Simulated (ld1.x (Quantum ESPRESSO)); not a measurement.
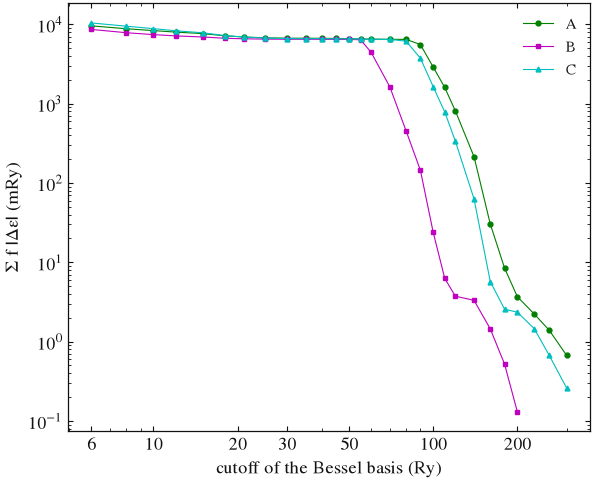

The occupation-weighted error of the valence levels in a spherical-Bessel basis for 3 variants of one potential.

Base settings:

```json
{
  "Element": "mendelevium",
  "Generator": "ld1.x (Quantum ESPRESSO) 7.5",
  "Type": "norm-conserving Troullier–Martins (Kleinman–Bylander form)",
  "Functional": "PBE",
  "Relativity": "scalar-relativistic",
  "Frozen core": "[Xe] 4f14 5d10",
  "Valence charge": "23",
  "Reference configuration": "5f13 6s2 6p6 6d0 7s2 7p0",
  "Partial waves": "6p (bound): rc 2.20 bohr; 6d (bound, empty): rc 3.70 bohr; 5f (bound): rc 1.35 bohr; 6s (bound): rc 1.20 bohr",
  "Local potential": "the s channel",
  "Core correction": "none"
}
```

The variants differ in the scale factor on all radii: 0.92, 1.00, 1.40. Which curve belongs to which value?

A: 0.92; B: 1.40; C: 1.00.

Of the 3 potentials behind this page, the base run counted, 1 is unsound (ghost states, missed reference levels or an overlap that isn't positive definite).

Timing: 3 timed runs behind this took 3.8 to 5.6 s of wall time each, on one thread (processor not recorded).
